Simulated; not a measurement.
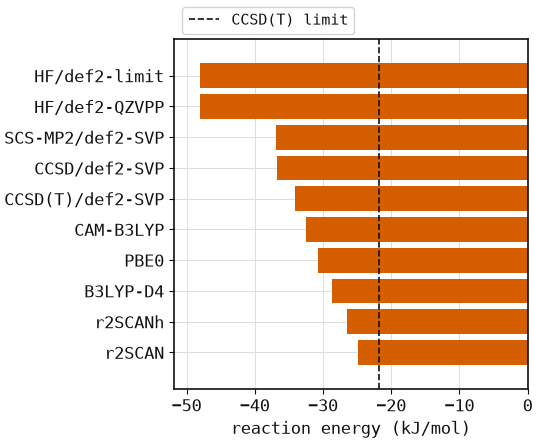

Electronic reaction energy of C₄H₃F₇ (FC(F)CC(F)(F)C(F)(F)F) + SiH₄O (O[SiH3]) → CH₃F₃OSi (FC(F)(F)O[SiH3]) + C₃H₄F₄ (FC(F)CC(F)F) (SMILES in brackets) at several levels (functionals in def2-TZVPP unless a basis is named), isolated molecules at PBE0-D4 triple-zeta geometries, minima by their frequencies, no zero-point or thermal terms. The line is frozen-core CCSD(T) at the basis limit (MP2 extrapolated from triple and quadruple zeta, plus CCSD(T) less MP2 in a smaller set). No dispersion term is added to CAM-B3LYP, PBE0, r2SCANh and r2SCAN. The distance of SCS-MP2/def2-SVP, CCSD/def2-SVP and CCSD(T)/def2-SVP to the limit includes basis error.

> What do zero-point energy and temperature add?

Zero-point change 4.9 kJ/mol; at 298.15 K and 1 bar the CCSD(T) limit plus thermal terms gives an enthalpy of reaction of −18.2 and a free energy of −22.5 kJ/mol (harmonic PBE0-D4 modes, ideal gas).

> Which level comes closest to the line (CCSD(T) limit), and which misses most?

Closest r2SCAN (−24.9 kJ/mol), against −21.7 kJ/mol; farthest HF/def2-limit (−48.0 kJ/mol).

Caveats: one conformer of each flexible molecule.
